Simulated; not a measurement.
# A defect in a wire: armchair graphene nanoribbon (N = 8, H edges), Mn in place of one C, part 4 of 4

Aim: how much does this defect scatter, and at which energies?

DFT PBE, plane waves, PAW; relaxation of a wire's period (the session's first sound run).

So far. Step 2 (The relaxed wire): The cell's length comes to 4.296 Å with spin left out. Step 3 (The wire at its relaxed period): At the computed energy nearest the Fermi level there are 0 channels a spin, and the thermal average gives 0.0142 G₀; the gap is 0.26 eV.

### 4. Relaxing the junction (continued)

Level of this step: DFT PBE, plane waves, PAW; relaxation of a junction in a wire, ends held.

Site moment by element, in μB:

```
element  atoms  mean  spread (r.m.s.)  least  largest
      C    111  0.00             0.01  -0.04     0.01
      H     28  0.00             0.00   0.00     0.00
     Mn      1  1.86             0.00   1.86     1.86
```

The atoms farthest from the mean of their element:

```
atom        x, y, z (Å)  site moment (μB)
 C71  5.65, 4.16, 14.95             -0.04
 C82  6.91, 3.70, 17.22             -0.04
 C81  4.27, 2.90, 17.28             -0.03
 C86  6.88, 3.55, 18.63              0.01
 C66  6.89, 3.90, 14.30              0.01
 C76  8.11, 3.66, 16.47              0.01
 C65  4.46, 4.30, 14.22              0.01
 C55  5.65, 3.91, 12.15              0.01
```

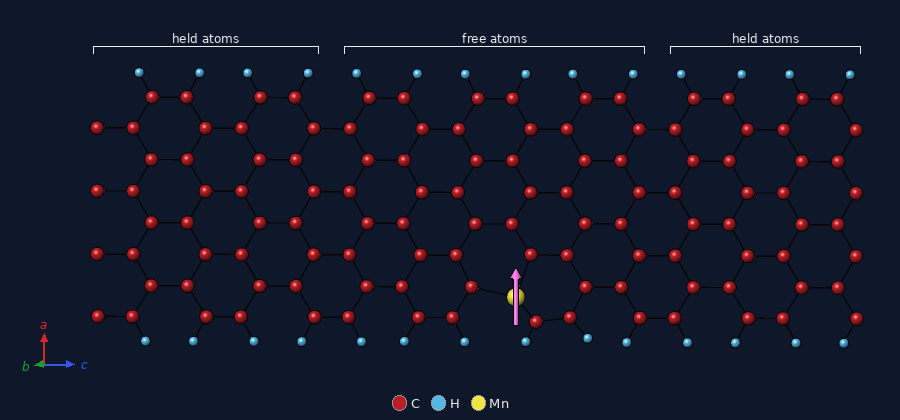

Site moment as arrows, the longest 1.86 μB. Up and down stand for the sign. Arrows give size and sign along the axis of quantisation, drawn up and down the page. Some periodic images of atoms are drawn too.

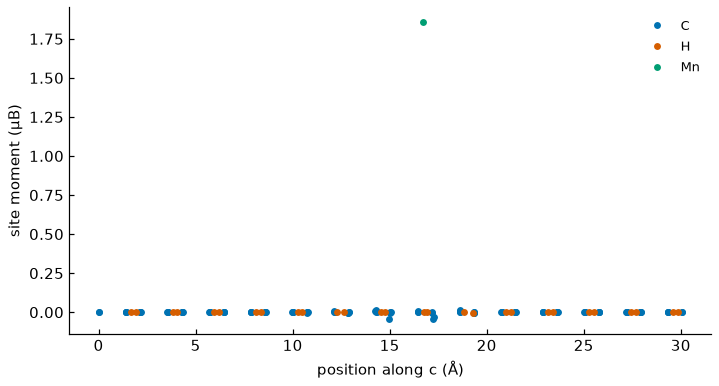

Site moment along the cell.

The largest force component on a free atom ends at 0.030 eV/Å, under the limit of 0.04. Mn ends nearest to C at 1.82 Å, C at 1.84 Å, C at 1.84 Å and C at 2.49 Å; its sphere holds +1.86 μB. 5 atoms of the wire itself, hydrogen apart, moved by over 0.45 Å, up to 0.80 Å.

### 5. The open system

This step: DFT PBE, plane waves, PAW; transmission of a junction in a wire.

The cell is now read as a scatterer between two semi-infinite leads, named by two sites one period apart. The scattering states in its self-consistent potential are matched to the leads' states at each energy. One point across is taken, as for a wire in vacuum.

File input.yaml:

```yaml
crystal:
  lattice:
    - [17.462, 0.0, 0.0]
    - [0.0, 7.0, 0.0]
    - [0.0, 0.0, 30.071896712]
  atoms:
    - { symbol: C, position: [0.254433467, 0.5, 0.001031198] }
    - { symbol: C, position: [0.393956977, 0.5, 0.999982844] }
    - { symbol: C, position: [0.535233135, 0.5, 8.789e-05] }
    - { symbol: C, position: [0.676546807, 0.5, 0.999911674] }
    - { symbol: C, position: [0.254433467, 0.5, 0.046587849] }
    - { symbol: C, position: [0.393956977, 0.5, 0.047636204] }
    - { symbol: C, position: [0.535233135, 0.5, 0.047531158] }
    - { symbol: C, position: [0.676546807, 0.5, 0.047707374] }
    - { symbol: H, position: [0.800420739, 0.5, 0.05535775] }
    - { symbol: H, position: [0.199555602, 0.5, 0.063689869] }
    - { symbol: C, position: [0.323429535, 0.5, 0.071340245] }
    - { symbol: C, position: [0.464743207, 0.5, 0.071516461] }
    - { symbol: C, position: [0.606019364, 0.5, 0.071411415] }
    - { symbol: C, position: [0.745542874, 0.5, 0.07245977] }
    - { symbol: C, position: [0.323429535, 0.5, 0.119135945] }
    - { symbol: C, position: [0.464743207, 0.5, 0.118959729] }
    - { symbol: C, position: [0.606019364, 0.5, 0.119064775] }
    - { symbol: C, position: [0.745542874, 0.5, 0.118016421] }
    - { symbol: H, position: [0.199555602, 0.5, 0.126786321] }
    - { symbol: H, position: [0.800420739, 0.5, 0.135118441] }
    - { symbol: C, position: [0.254433467, 0.5, 0.143888341] }
    - { symbol: C, position: [0.393956977, 0.5, 0.142839987] }
    - { symbol: C, position: [0.535233135, 0.5, 0.142945033] }
    - { symbol: C, position: [0.676546807, 0.5, 0.142768816] }
    - { symbol: C, position: [0.254433467, 0.5, 0.189444992] }
    - { symbol: C, position: [0.393956977, 0.5, 0.190493347] }
    - { symbol: C, position: [0.535233135, 0.5, 0.190388301] }
    - { symbol: C, position: [0.676546807, 0.5, 0.190564517] }
    - { symbol: H, position: [0.800420739, 0.5, 0.198214893] }
    - { symbol: H, position: [0.199555602, 0.5, 0.206547012] }
[... 104 atom lines left out ...]
    - { symbol: C, position: [0.323429535, 0.5, 0.976278803] }
    - { symbol: C, position: [0.464743207, 0.5, 0.976102587] }
    - { symbol: C, position: [0.606019364, 0.5, 0.976207633] }
    - { symbol: C, position: [0.745542874, 0.5, 0.975159278] }
    - { symbol: H, position: [0.199555602, 0.5, 0.983929178] }
    - { symbol: H, position: [0.800420739, 0.5, 0.992261298] }
magnetization:
  spin_polarized: true
kpoints:
  mp_grid: { grid: [1, 1, 3] }
scf:
  occupations: { method: fermi_dirac, width: 0.05 }
hamiltonian:
  xc: pbe
output:
  transmission:
    e_range: [-1.5, 1.5]
    de: 0.035
    kmesh: [1, 1]
    reduced_basis: true
    leads: [[120, 0]]
  dos: { projected: true, e_range: [-4, 3] }
  write_potential: true
  write_density: true
  volumetric_format: npy
  elf: true
```

Atom lines that are left out differ too.

Command:

```console
dft run input.yaml --threads 16 --pin off --max-ram 61440MiB --backend cuda --events-out ev --progress --plain --runs-dir out --max-vram 78GiB
```

Numbers of over 12 decimals in the logs are rounded to 6 here.

What it wrote:

```text
[...]
GPU FFT provider: cuFFT
GPU libraries: cuBLAS 13.8.1, cuFFT 12.4.0, cuSOLVER 12.3.2
[...]
Crystal: 140 atoms, lattice volume = 3675.808 Å³
Basis set: ecut = 420 eV, 71977 PW (Γ)
Bands: 385, of which v1, the nominal top of the filled ones, is band 244 counted from 1 (243 counted from 0)
Symmetry: 1 space group operations
[...]
k-points: 2 of 3 (time reversal used)
[...]
Starting moments: Σ|m| = 1.86 μB on 1 of 140 sites
[...]
GPU buffer pool allocated for 1244160 grid points (all kernels)
[...]
SCF iter   1: F=—  HF=-32273.088342 eV  |F-HF|=—  |Δ(HF+E_count)|=         —  Δρ=3.84e-2 (↑3.79e-2 ↓3.84e-2)  dr2=2.24e2  dr2_m=3.54e-1  M=1.978 μB ∫|m|=2.652 μB  β_m=1.00  ethr=3.10e-3  ⟨swp⟩=6.5  Hψ=7102  notcnv=0  defer=390
[...]
spin=Collinear: Resta preconditioning applied to the charge; magnetization (m = ρ↑ − ρ↓) channel mixes plain (no charge-response kernel on spin).
SCF iter   2: F=—  HF=-32232.251973 eV  |F-HF|=—  |Δ(HF+E_count)|=    4.08e1  Δρ=4.47e-2 (↑3.02e-2 ↓4.47e-2)  dr2=2.89e2  dr2_m=3.43e0  M=0.643 μB ∫|m|=0.924 μB  β_m=0.30  ethr=3.10e-3  ⟨swp⟩=3.0  Hψ=2860  notcnv=0  defer=521
[...]
SCF iter  20: F=-32190.788228 eV  HF=-32190.788228 eV  |F-HF|=1.30e-8  |Δ(HF+E_count)|=   5.72e-8  Δρ=6.29e-7 (↑6.29e-7 ↓6.20e-7)  dr2=2.69e-8  dr2_m=1.01e-8  M=2.581 μB ∫|m|=3.310 μB  ethr=5.55e-12  ⟨swp⟩=4.0  Hψ=4591  notcnv=0
SCF 1 converged in 20 iterations: F = -32190.788228 eV  dr2 = 2.69e-8
[...]
transmission: 9 of 88 steps passed
transmission: 18 of 88 steps passed
[...]
transmission: 88 of 88 steps passed
WARN: The output density's exchange-correlation potential varies sharply where the density is thin. Do not read a vacuum level from v_tot or v_xc, or from such a field of the output density. On a cell that repeats whose density bears no net charge and no dipole along the vacuum's axis use v_es (v_loc + v_h of the components); under efield.dipole_correction with no amplitude use v_es + v_field, which holds any externa [...]
Second SCF, for the conductance: iteration 1, dr2 5.611e-3 eV
Second SCF, for the conductance: iteration 2, dr2 3.418e-3 eV
Second SCF, for the conductance: iteration 3, dr2 1.458e-3 eV
Second SCF, for the conductance: iteration 4, dr2 5.189e-5 eV
Second SCF, for the conductance: iteration 5, dr2 1.865e-5 eV
Second SCF, for the conductance: iteration 6, dr2 2.117e-6 eV
Second SCF, for the conductance: iteration 7, dr2 6.169e-7 eV
Second SCF, for the conductance: iteration 8, dr2 2.868e-7 eV
Second SCF, for the conductance: iteration 9, dr2 6.663e-8 eV
transmission: 9 of 88 steps passed
transmission: 18 of 88 steps passed
[...]
transmission: 88 of 88 steps passed
SCF converged after 20 iterations
Magnetization: 2.5811 μB (244.7906 up, 242.2094 down)
Absolute magnetization: 3.3105 μB (∫|ρ↑−ρ↓|, with the PAW one-centre terms)
[...]
Per-site moments (μB) at R_I (Å): [(0.00031723, 0.448619), (2.665765143011092e-5, 0.586974), (0.000503432, 0.588496), (0.000285587, 0.584183), (0.000206019, 0.448619), (-3.091188069142221e-5, 0.586974), (0.000384258, 0.588496), (0.000212262, 0.584183), (-8.274136278268203e-6, 0.448619), (-1.01294400344859e-5, 0.448619), (0.000904217, 0.584183), (0.000395934, 0.588496), (-6.755429777876601e-5, 0.586974), (0.000206648, [...]
Free energy (F): -32190.788228 eV
[...]
Internal energy: -32190.739113 eV  (E = F + TS)
E sigma→0 (E₀):  -32190.763670 eV
Entropy (-TS):   -0.049115 eV (-0.351 meV/atom)
Fermi energy:    -0.738038 eV
[...]
--- Band table (eV) ---
  k-point 0 ↑: bands = [... 240 lower, -2.1259, -1.9030, -1.8094, -1.1705, -0.7577, -0.4336, 0.2209, 0.3719, ... 137 higher]
  k-point 1 ↑: bands = [... 240 lower, -2.2057, -2.0592, -1.5877, -1.2469, -0.8407, -0.2617, 0.0705, 0.3074, ... 137 higher]
  k-point 0 ↓: bands = [... 240 lower, -1.7350, -0.8748, -0.7401, -0.3841, -0.1109, 0.1258, 0.4119, 0.4782, ... 137 higher]
  k-point 1 ↓: bands = [... 240 lower, -1.4907, -1.1102, -0.6220, -0.2879, -0.1270, 0.0381, 0.3394, 0.5928, ... 137 higher]
--- Transmission ---
  basis      : 1077 plane waves across, 44 finite elements along
  points     : 1, standing for a mesh of 1 x 1
  on the GPU : 1 up, 1 down of these points
  unconverged: the k-mesh may be too coarse, since an axis without vacuum has one point: set a kmesh with more there, and mesh_tolerance
  filling    : by the input's occupations and mesh, since a second SCF (9 iterations) under fermi_dirac of width 0.025852 eV on a mesh of 1 x 1 x 10 was given up (it leaves the leads farther from neutral, as where the junction pins its level). The conductance of leads with a gap can be off by orders of magnitude
[...]
crystal 0  : C16H4, at the sites [120, 0], period 4.2960 Å, over 17.40 Å; its Hamiltonian steps by up to 28.2 meV: too much for a lead, lay more layers or, if its atoms are ordered, name the step of that order
[...]
filled         : 26.4 meV under the level at which it is neutral
    channels       : 0.000000e0 up, 0.000000e0 down
[...]
slowest decay  : 0.0234 /Å at (0.0000, 0.0000)
  junction   : crystal 0 to crystal 0, 3.22 to 29.00 Å
    transmission   : 0.000000e0 up, 0.000000e0 down
    conductance    : 4.5554e11 S/m² at 300 K (4.4718e11 on every other energy)
    error estimate : 1.8 % from the energy spacing and 0.0 % from band edges of the leads and from resonances (wavevectors taken as independent; lower de), 199.3 % from the steps of its leads' Hamiltonians or their offsets (lay more layers), 54.7 % from the distance to neutral
    resistance     : 9.5465e-1 Ω µm² beyond half of each lead's own
```

The job ended after 6.5 min (1 × NVIDIA GB200 with 16 threads of Arm Neoverse V2, shared host; peak memory 18 GiB; 69 min of CPU time).

Numbers from this step:

```
energy at zero smearing                                   : -32190.7637 eV
total moment                                              : 2.581 μB
absolute moment                                           : 3.311 μB
transmission at the Fermi level, spin up                  : 0
transmission at the Fermi level, spin down                : 0
channels at the energy nearest the Fermi level, spin up   : 0
channels at the energy nearest the Fermi level, spin down : 0
potential step in the lower lead                          : 28.2 meV
slowest decay in the lead, at its filling level           : 0.0234 Å⁻¹
conductance of the junction                               : 0.007187 G₀
```

The transmission by energy, zero at the Fermi level:

```
energy (eV)  spin up  spin down
    -1.5000        1       1.22
    -1.2550    0.951       1.09
    -1.0100    0.791      0.737
    -0.7650    0.595      0.742
    -0.4850    0.185      0.720
    -0.2400  0.00808      0.697
     0.0050        0          0
     0.2500    0.454     0.0101
     0.4950    0.686      0.811
     0.5300    0.704      0.839
     0.7400    0.774      0.419
     0.9850    0.418    0.00737
     1.2650     1.13       1.10
```

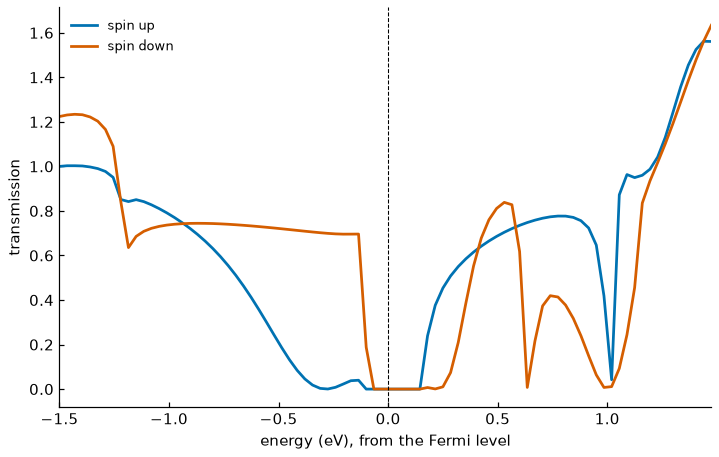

Transmission against energy.

The open channels of the lead by energy, zero at the Fermi level:

```
energy (eV)  spin up  spin down
     -1.395        2          2
     -1.185        1          1
     -1.010        1          1
     -0.800        1          1
     -0.590        1          1
     -0.415        1          1
     -0.205        1          1
      0.005        0          0
      0.215        1          1
      0.390        1          1
      0.600        1          1
      0.810        1          1
      0.985        1          1
      1.195        2          2
      1.405        2          2
```

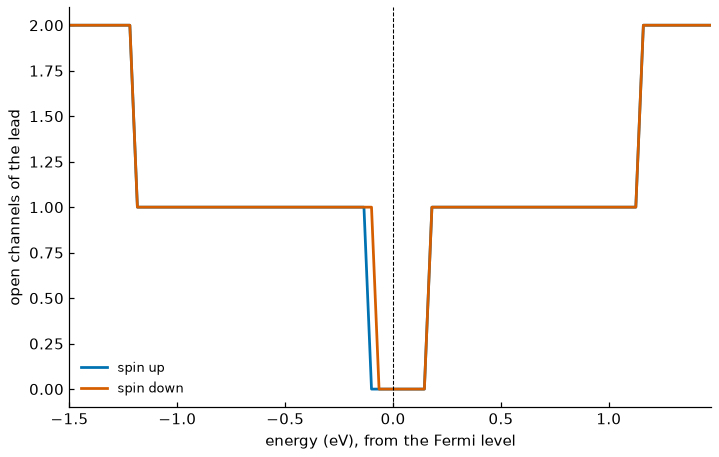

Open channels of the lead, plotted against energy.

Site moment by element, in μB:

```
element  atoms  mean  spread (r.m.s.)  least  largest
      C    111  0.00             0.01  -0.04     0.02
      H     28  0.00             0.00   0.00     0.00
     Mn      1  1.95             0.00   1.95     1.95
```

The atoms farthest from the mean of their element:

```
atom        x, y, z (Å)  site moment (μB)
 C71  5.65, 4.16, 14.95             -0.04
 C82  6.91, 3.70, 17.22             -0.04
 C81  4.27, 2.90, 17.28             -0.03
 C66  6.89, 3.90, 14.30              0.02
 C86  6.88, 3.55, 18.63              0.01
 C76  8.11, 3.66, 16.47              0.01
 C55  5.65, 3.91, 12.15              0.01
 C65  4.46, 4.30, 14.22              0.01
```

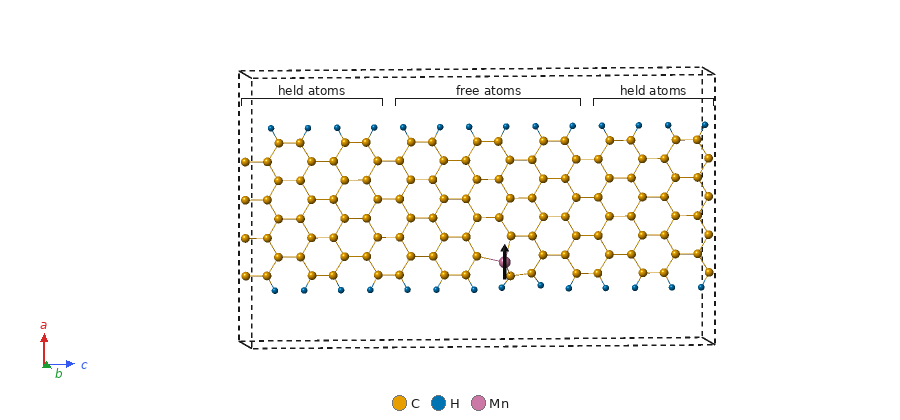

Site moment as arrows, the longest 1.95 μB. Up and down stand for the sign. Arrows give size and sign along the axis of quantisation, drawn up and down the page. Some periodic images of atoms are drawn too.

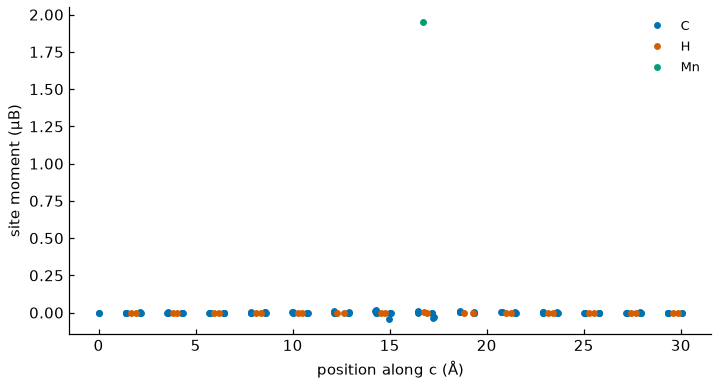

Site moment along the cell.

By hand: the program gives 4.5554 × 10^11 S/m² over the cell's cross-section of 122.23 Å² = 1.222 × 10^-18 m², so one cell conducts 5.568 × 10^-7 S. Divided by G0 = 2e²/h = 7.748 × 10^-5 S this is 0.00719 G0, a resistance of 1796 kΩ.

The conductance is 0.00719 G₀, with 0 spin-up and 0 spin-down channels open in the lead; the transmission at the nearest energy alone would give 0 G₀, so T(E) varies within the thermal window. The lead's Hamiltonian steps by 28.2 meV, which the program calls too much for a lead. The largest term of the program's error estimate is 199 %, from the steps of its leads' Hamiltonians or their offsets.

### 6. Summary of results

```
conductance of the perfect wire   : 0.0142 G₀
conductance, Mn in place of one C : 0.00719 G₀ (one error term of 199 %, so a rough value at best)
```

What this shows: Summed over the computed window, 55 % of the lead's open channels pass the defect; the conductance at 300 K is 0.00719 G₀. Transport is coherent and elastic here: the atoms are frozen, so scattering by vibrations plays no part. With Mn in place of one C several atoms of the wire itself moved far in the relaxation, so the changed stretch between the held leads may scatter as well as the defect. No search over magnetic orders was made; another may lie lower. In 1 run the program finds the step of the lead's Hamiltonian too large, so longer leads may change the transmission. One term of the program's error estimate for a conductance, of a junction or of the perfect wire, reaches 199 % in this session. The program marked the mesh across the current as unconverged: one point across may be too few, as where atoms come near their images or a face has no vacuum. The second SCF at the leads' temperature was given up in a run, so its level rests on the typed smearing.

[Logs are printed without paths, hosts, clocks, repeated set-up lines and the standing remarks that a program may print on its own settings, such as how far it seeks lower states.]

[Hosts, paths, dates, database ids (printed as entryN), source tags and the programs' standing remarks are cut or masked in the printed files.]
